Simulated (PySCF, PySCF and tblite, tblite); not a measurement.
# C₅H₂ClF₃S: telling isomers apart by computed NMR

Can the signals of one isomer of C₅H₂ClF₃S be assigned among several candidates?

Programs: PySCF 2.14.0 with density-fitted response routines of our own, and tblite 0.8.0. All values are computed, except where a source is named. Atoms count from 0 throughout.

## 1. The starting structure

12 atoms, charge 0, multiplicity 1; geometry from: MMFF94s geometry. This is the first candidate.

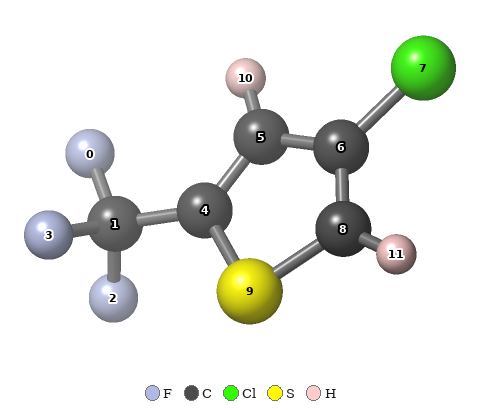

The starting geometry (fluorine light blue, carbon dark grey, chlorine green, sulfur yellow, hydrogen pink), atoms numbered.

## 2. GFN2-xTB relaxation, isomer A, conformer 1

Job settings and geometry (Å):

```
{"job": {"xc": "GFN2-xTB", "basis": "xTB", "kind": "relax"}, "charge": 0, "multiplicity": 1}
F      2.473800     1.160800     0.109700
C      1.999500    -0.109500     0.156100
F      2.458200    -0.639400     1.340600
F      2.620900    -0.784500    -0.843300
C      0.516500    -0.171200     0.059000
C     -0.383400     0.874600    -0.097400
C     -1.725400     0.430600    -0.173500
Cl    -3.040700     1.498900    -0.347200
C     -1.819500    -0.943900    -0.078000
S     -0.297100    -1.682800     0.100400
H     -0.076400     1.913100    -0.147000
H     -2.725200    -1.547500    -0.105300
```

Started as:

```
> OMP_NUM_THREADS=1 python ens_run.py task.json out
```

This one command runs the whole study; its stages follow in the order run.

The log of the run:

```text
step      E/eV     max force
  0    -917.28485    1.140
  1    -917.33711    0.483
  2    -917.34552    0.265
  3    -917.34888    0.152
  4    -917.35093    0.124
  5    -917.35195    0.114
  6    -917.35289    0.095
  7    -917.35350    0.070
  8    -917.35388    0.042
  9    -917.35407    0.038
 10    -917.35407    0.038
 11    -917.35415    0.037
 12    -917.35430    0.036
 13    -917.35438    0.042
 14    -917.35457    0.045
 15    -917.35470    0.039
 16    -917.35480    0.026
 17    -917.35487    0.020
 18    -917.35494    0.023
 19    -917.35501    0.025
 20    -917.35507    0.022
 21    -917.35510    0.018
 22    -917.35513    0.013
 23    -917.35515    0.011
 24    -917.35516    0.009
 25    -917.35516    0.008
 26    -917.35517    0.007
 27    -917.35518    0.006
 28    -917.35518    0.005
 29    -917.35518    0.004
```

The energy fell by 0.070 eV, and the atoms moved 0.03 Å (root mean square).

## 3. Shieldings, isomer A, conformer 1: wB97X-D/pcSseg-1 in acetonitrile

Job settings and geometry (Å):

```
{"job": {"xc": "wB97X-D", "basis": "pcSseg-1", "solvent": "acetonitrile", "kind": "nmr", "pop": true}, "charge": 0, "multiplicity": 1}
F      2.422555     1.161566     0.107509
C      1.988071    -0.103845     0.161180
F      2.451925    -0.621156     1.311853
F      2.617757    -0.767896    -0.823497
C      0.505299    -0.181803     0.051452
C     -0.357153     0.863979    -0.092698
C     -1.697480     0.420773    -0.165982
Cl    -3.025220     1.487396    -0.348721
C     -1.821429    -0.933818    -0.076734
S     -0.303976    -1.705941     0.098635
H     -0.057791     1.894427    -0.143946
H     -2.721359    -1.514368    -0.105078
```

The log of the run:

```text
coarse grid: 13176 points
cycle   1  E = -1349.1434462904  dE =  2.295e+00  |g| = 9.841e-01  |ddm| = 3.724e+00
cycle   2  E = -1349.1328425727  dE =  1.060e-02  |g| = 1.135e+00  |ddm| = 1.221e+00
cycle   3  E = -1349.3267021570  dE = -1.939e-01  |g| = 6.972e-02  |ddm| = 5.987e-01
cycle   4  E = -1349.3275900651  dE = -8.879e-04  |g| = 3.503e-02  |ddm| = 1.018e-01
cycle   5  E = -1349.3278712375  dE = -2.812e-04  |g| = 1.076e-02  |ddm| = 4.585e-02
cycle   6  E = -1349.3279027506  dE = -3.151e-05  |g| = 2.679e-03  |ddm| = 1.411e-02
cycle   7  E = -1349.3279050746  dE = -2.324e-06  |g| = 6.218e-04  |ddm| = 5.038e-03
final grid: 125088 points
cycle   8  E = -1349.4127186809  dE = -1.916e-04  |g| = 9.582e-03  |ddm| = 5.051e-02
cycle   9  E = -1349.4127213246  dE = -2.644e-06  |g| = 9.248e-03  |ddm| = 1.498e-02
cycle  10  E = -1349.4127333448  dE = -1.202e-05  |g| = 7.524e-04  |ddm| = 5.662e-03
cycle  11  E = -1349.4127334586  dE = -1.138e-07  |g| = 3.741e-04  |ddm| = 1.043e-03
cycle  12  E = -1349.4127334863  dE = -2.775e-08  |g| = 8.791e-05  |ddm| = 4.782e-04
cycle  13  E = -1349.4127334887  dE = -2.397e-09  |g| = 4.133e-05  |ddm| = 1.653e-04
cycle  14  E = -1349.4127334892  dE = -5.375e-10  |g| = 9.138e-06  |ddm| = 6.525e-05
converged SCF energy = -1349.4127334892

GIAO shielding tensors (ppm)
atom      isotropic    diamagn.    paramagn.     s11        s22        s33       span
  0 F      262.864     473.639    -210.775    184.569    248.296    355.728    171.158
  1 C       55.777     236.885    -181.108     52.173     54.046     61.113      8.940
  2 F      239.374     471.731    -232.357    160.019    224.118    333.985    173.966
  3 F      239.117     471.732    -232.615    159.594    223.938    333.818    174.224
  4 C       45.215     268.982    -223.766    -29.904     40.355    125.195    155.099
  5 C       47.671     248.236    -200.565    -28.210     29.224    141.999    170.209
  6 C       52.182     256.103    -203.921    -25.116     70.691    110.972    136.088
  7 Cl     772.934    1145.135    -372.201    545.996    734.105   1038.701    492.706
  8 C       45.621     257.276    -211.655    -43.436     42.960    137.340    180.776
  9 S      273.362    1055.566    -782.204    134.677    276.556    408.852    274.175
 10 H       23.994      30.818      -6.823     19.495     23.901     28.587      9.092
 11 H       23.962      29.881      -5.919     20.150     25.720     26.016      5.866
```

Wall time 66 s (1 thread of Arm Neoverse N1, shared host).

In short: HOMO -9.16 eV, LUMO 0.34 eV; dipole 2.24 D.

## 4. Single-point energy, isomer A, conformer 1: B3LYP/def2-SVP in acetonitrile

The job, as its differences from that of step 3:

```diff
@@ -1,2 +1,2 @@
-{"job": {"xc": "wB97X-D", "basis": "pcSseg-1", "solvent": "acetonitrile", "kind": "nmr", "pop": true}, "charge": 0, "multiplicity": 1}
+{"job": {"xc": "B3LYP", "basis": "def2-SVP", "solvent": "acetonitrile", "kind": "sp"}, "charge": 0, "multiplicity": 1}
 F      2.422555     1.161566     0.107509
```

The log of the run:

```text
coarse grid: 13176 points
cycle   1  E = -1348.7217395141  dE =  1.867e+00  |g| = 9.480e-01  |ddm| = 4.413e+00
cycle   2  E = -1348.5127331633  dE =  2.090e-01  |g| = 1.480e+00  |ddm| = 1.932e+00
cycle   3  E = -1348.8796577889  dE = -3.669e-01  |g| = 1.120e-01  |ddm| = 1.224e+00
cycle   4  E = -1348.8814879163  dE = -1.830e-03  |g| = 7.452e-02  |ddm| = 1.928e-01
cycle   5  E = -1348.8829581133  dE = -1.470e-03  |g| = 1.050e-02  |ddm| = 8.176e-02
cycle   6  E = -1348.8829810150  dE = -2.290e-05  |g| = 3.804e-03  |ddm| = 1.432e-02
cycle   7  E = -1348.8829846633  dE = -3.648e-06  |g| = 7.280e-04  |ddm| = 4.809e-03
final grid: 125088 points
cycle   8  E = -1349.0361615054  dE = -2.891e-05  |g| = 6.535e-03  |ddm| = 2.841e-02
cycle   9  E = -1349.0361510911  dE =  1.041e-05  |g| = 9.534e-03  |ddm| = 1.546e-02
cycle  10  E = -1349.0361706182  dE = -1.953e-05  |g| = 4.868e-04  |ddm| = 9.659e-03
cycle  11  E = -1349.0361706740  dE = -5.576e-08  |g| = 2.194e-04  |ddm| = 9.686e-04
cycle  12  E = -1349.0361706857  dE = -1.167e-08  |g| = 7.302e-05  |ddm| = 2.901e-04
cycle  13  E = -1349.0361706869  dE = -1.210e-09  |g| = 1.553e-05  |ddm| = 8.422e-05
cycle  14  E = -1349.0361706869  dE = -5.821e-11  |g| = 4.544e-06  |ddm| = 2.157e-05
converged SCF energy = -1349.0361706869
```

Wall time 18 s (1 thread of Arm Neoverse N1, shared host).

In short: HOMO -6.89 eV, LUMO -1.29 eV; dipole 2.21 D.

## 5. The ensemble, isomer A: properties at wB97X-D/pcSseg-1 in acetonitrile

Job settings and geometry (Å):

```
{"job": {"study": "conf", "smiles": "FC(F)(F)c1cc(Cl)cs1", "search": {"seed": 3909, "n_embed": 45, "ff_keep": 10, "window": 2.5, "nmax": 2, "temps": [250, 298.15, 350], "t_ref": 298.15, "order": 0.0005}, "level": {"nmr": {"xc": "wB97X-D", "basis": "pcSseg-1", "solvent": "acetonitrile"}, "sp": {"xc": "B3LYP", "basis": "def2-SVP", "solvent": "acetonitrile"}}, "kind": "conf"}, "charge": 0, "multiplicity": 1}
F      2.422555     1.161566     0.107509
C      1.988071    -0.103845     0.161180
F      2.451925    -0.621156     1.311853
F      2.617757    -0.767896    -0.823497
C      0.505299    -0.181803     0.051452
C     -0.357153     0.863979    -0.092698
C     -1.697480     0.420773    -0.165982
Cl    -3.025220     1.487396    -0.348721
C     -1.821429    -0.933818    -0.076734
S     -0.303976    -1.705941     0.098635
H     -0.057791     1.894427    -0.143946
H     -2.721359    -1.514368    -0.105078
```

The log of the run:

```text
conformer  sym    E(xTB)   E(DFT)   G(298.15 K)  weight  dipole/D
    1     Cs      0.000    0.000    0.000   1.0000    2.210

mean shielding (ppm) by class
class atoms           250 K   298.15 K      350 K
  0 F  0,2,3        247.118    247.118    247.118
  1 C  1             55.777     55.777     55.777
  2 C  4             45.215     45.215     45.215
  3 C  5             47.671     47.671     47.671
  4 C  6             52.182     52.182     52.182
  5 Cl 7            772.934    772.934    772.934
  6 C  8             45.621     45.621     45.621
  7 S  9            273.362    273.362    273.362
  8 H  10            23.994     23.994     23.994
  9 H  11            23.962     23.962     23.962
```

The search (ETKDG, MMFF94s, GFN2-xTB) embedded 45 structures, kept 1 distinct ones after the force field and 1 after xTB; 1 was carried on (window 2.5 kcal/mol at the search's own energies). Energies: B3LYP/def2-SVP in acetonitrile with D3(BJ).

Conformer by conformer (298 K):

```
no.  group  mirror pair  ΔE xTB  ΔE DFT    ΔG  weight (%)  μ (D)     A, B, C (GHz)
  1     Cs           no    0.00    0.00  0.00       100.0   2.21  2.01, 0.56, 0.48
```

Energies in kcal/mol. ΔG holds xTB vibrations and rotation, symmetry numbers and mirror pairs.

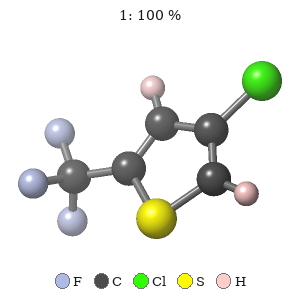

The one conformer.

Shifts against references run at the same level (1H TMS 31.81, 13C TMS 188.0 ppm of shielding), by class of atoms, at 298 K:

```
     atoms                                          environment    average
        C4  substituted aromatic carbon next to the ring sulfur      142.8
        C8                  aromatic CH next to the ring sulfur      142.4
        C5                                          aromatic CH      140.3
        C6                     aromatic carbon bearing chlorine      135.8
        C1                                           CF3 carbon      132.2
       H11   hydrogen on an aromatic CH next to the ring sulfur       7.84
       H10                           hydrogen on an aromatic CH       7.81
F0, F2, F3                              fluorine of a CF3 group  247.1 (σ)
       Cl7                                 chlorine bonded to C    773 (σ)
        S9                                 aromatic ring sulfur    273 (σ)
```

## 6. GFN2-xTB relaxation, isomer B, conformer 1

Job settings and geometry (Å):

```
{"job": {"xc": "GFN2-xTB", "basis": "xTB", "kind": "relax"}, "charge": 0, "multiplicity": 1}
F     -2.416100     0.033700    -0.838100
C     -1.624000    -0.495600     0.103400
F     -2.177600    -0.242300     1.320500
F     -1.670400    -1.841100    -0.062100
C     -0.229500     0.015300     0.033000
C      0.938100    -0.790800    -0.209500
C      2.105400    -0.045200    -0.244200
S      1.805800     1.621200     0.010200
C      0.139600     1.334600     0.155400
Cl    -0.904000     2.682600     0.444900
H      0.922200    -1.868500    -0.344200
H      3.111800    -0.404400    -0.395500
```

The log of the run:

```text
step      E/eV     max force
  0    -917.24517    1.455
  1    -917.30828    0.502
  2    -917.32277    0.357
  3    -917.32745    0.195
  4    -917.33048    0.156
  5    -917.33213    0.131
  6    -917.33498    0.147
  7    -917.33691    0.131
  8    -917.33816    0.081
  9    -917.33873    0.059
 10    -917.33899    0.037
 11    -917.33899    0.037
 12    -917.33905    0.020
 13    -917.33908    0.014
 14    -917.33909    0.007
 15    -917.33909    0.005
 16    -917.33909    0.004
 17    -917.33909    0.003
```

The energy fell by 0.094 eV, and the atoms moved 0.03 Å (root mean square).

## 7. Shieldings, isomer B, conformer 1: wB97X-D/pcSseg-1 in acetonitrile

Job settings and geometry (Å):

```
{"job": {"xc": "wB97X-D", "basis": "pcSseg-1", "solvent": "acetonitrile", "kind": "nmr", "pop": false}, "charge": 0, "multiplicity": 1}
F     -2.402643     0.039149    -0.821892
C     -1.592389    -0.493935     0.109009
F     -2.168822    -0.238881     1.296408
F     -1.643830    -1.821337    -0.059617
C     -0.194993     0.028491     0.023164
C      0.943316    -0.784500    -0.207394
C      2.091487    -0.066477    -0.240846
S      1.824663     1.614888     0.006328
C      0.124336     1.354719     0.159646
Cl    -0.953590     2.640939     0.445503
H      0.885034    -1.849076    -0.338961
H      3.088630    -0.424664    -0.397375
```

The log of the run:

```text
coarse grid: 13176 points
cycle   1  E = -1349.1256490311  dE =  2.307e+00  |g| = 1.006e+00  |ddm| = 3.724e+00
cycle   2  E = -1349.1071878351  dE =  1.846e-02  |g| = 1.169e+00  |ddm| = 1.365e+00
cycle   3  E = -1349.3206828514  dE = -2.135e-01  |g| = 6.655e-02  |ddm| = 6.938e-01
cycle   4  E = -1349.3215325263  dE = -8.497e-04  |g| = 3.353e-02  |ddm| = 1.023e-01
cycle   5  E = -1349.3217960363  dE = -2.635e-04  |g| = 9.853e-03  |ddm| = 4.576e-02
cycle   6  E = -1349.3218220943  dE = -2.606e-05  |g| = 2.541e-03  |ddm| = 1.262e-02
cycle   7  E = -1349.3218241016  dE = -2.007e-06  |g| = 6.410e-04  |ddm| = 4.778e-03
final grid: 125088 points
cycle   8  E = -1349.4088844653  dE = -2.062e-04  |g| = 9.405e-03  |ddm| = 5.429e-02
cycle   9  E = -1349.4088871602  dE = -2.695e-06  |g| = 8.978e-03  |ddm| = 1.490e-02
cycle  10  E = -1349.4088984173  dE = -1.126e-05  |g| = 8.663e-04  |ddm| = 5.699e-03
cycle  11  E = -1349.4088985676  dE = -1.503e-07  |g| = 3.841e-04  |ddm| = 1.133e-03
cycle  12  E = -1349.4088985995  dE = -3.191e-08  |g| = 8.054e-05  |ddm| = 4.606e-04
cycle  13  E = -1349.4088986020  dE = -2.417e-09  |g| = 3.821e-05  |ddm| = 1.663e-04
cycle  14  E = -1349.4088986025  dE = -5.425e-10  |g| = 9.986e-06  |ddm| = 6.397e-05
converged SCF energy = -1349.4088986025

GIAO shielding tensors (ppm)
atom      isotropic    diamagn.    paramagn.     s11        s22        s33       span
  0 F      247.560     472.214    -224.654    172.025    233.854    336.802    164.777
  1 C       56.058     236.165    -180.107     50.699     52.597     64.878     14.179
  2 F      247.538     472.228    -224.690    171.996    233.852    336.765    164.769
  3 F      259.719     473.351    -213.633    185.822    238.019    355.315    169.493
  4 C       50.549     263.253    -212.704    -20.401     46.981    125.066    145.468
  5 C       55.572     247.478    -191.906    -28.191     43.316    151.592    179.782
  6 C       49.777     260.151    -210.374    -38.771     42.994    145.109    183.880
  7 S      221.934    1054.914    -832.980     66.875    273.359    325.569    258.694
  8 C       34.843     256.651    -221.809    -51.000     51.626    103.902    154.902
  9 Cl     751.882    1145.838    -393.955    501.853    800.513    953.281    451.428
 10 H       24.256      30.445      -6.189     20.025     25.626     27.117      7.092
 11 H       24.274      29.430      -5.157     21.141     24.216     27.464      6.324
```

Wall time 62 s (1 thread of Arm Neoverse N1, shared host).

In short: HOMO -9.02 eV, LUMO 0.45 eV; dipole 4.02 D.

## 8. Single-point energy, isomer B, conformer 1: B3LYP/def2-SVP in acetonitrile

The job, as its differences from that of step 7:

```diff
@@ -1,2 +1,2 @@
-{"job": {"xc": "wB97X-D", "basis": "pcSseg-1", "solvent": "acetonitrile", "kind": "nmr", "pop": false}, "charge": 0, "multiplicity": 1}
+{"job": {"xc": "B3LYP", "basis": "def2-SVP", "solvent": "acetonitrile", "kind": "sp"}, "charge": 0, "multiplicity": 1}
 F     -2.402643     0.039149    -0.821892
```

The log of the run:

```text
coarse grid: 13176 points
cycle   1  E = -1348.7103335871  dE =  1.874e+00  |g| = 9.604e-01  |ddm| = 4.375e+00
cycle   2  E = -1348.4913990728  dE =  2.189e-01  |g| = 1.490e+00  |ddm| = 2.045e+00
cycle   3  E = -1348.8751990943  dE = -3.838e-01  |g| = 1.067e-01  |ddm| = 1.307e+00
cycle   4  E = -1348.8767296539  dE = -1.531e-03  |g| = 7.675e-02  |ddm| = 1.994e-01
cycle   5  E = -1348.8782999816  dE = -1.570e-03  |g| = 1.234e-02  |ddm| = 9.106e-02
cycle   6  E = -1348.8783298151  dE = -2.983e-05  |g| = 4.176e-03  |ddm| = 1.500e-02
cycle   7  E = -1348.8783339283  dE = -4.113e-06  |g| = 1.004e-03  |ddm| = 5.663e-03
final grid: 125088 points
cycle   8  E = -1349.0332276210  dE = -3.381e-05  |g| = 7.181e-03  |ddm| = 3.571e-02
cycle   9  E = -1349.0332131840  dE =  1.444e-05  |g| = 1.087e-02  |ddm| = 1.802e-02
cycle  10  E = -1349.0332383317  dE = -2.515e-05  |g| = 7.436e-04  |ddm| = 1.142e-02
cycle  11  E = -1349.0332384639  dE = -1.322e-07  |g| = 2.356e-04  |ddm| = 1.127e-03
cycle  12  E = -1349.0332384767  dE = -1.284e-08  |g| = 7.409e-05  |ddm| = 2.937e-04
cycle  13  E = -1349.0332384780  dE = -1.297e-09  |g| = 2.096e-05  |ddm| = 9.900e-05
cycle  14  E = -1349.0332384781  dE = -1.005e-10  |g| = 7.506e-06  |ddm| = 2.762e-05
converged SCF energy = -1349.0332384781
```

Run time: 19 s. Hardware: 1 thread of Arm Neoverse N1, shared host.

This run: HOMO -6.77 eV, LUMO -1.15 eV; dipole 3.65 D.

(Continued in part 2 of 4.)
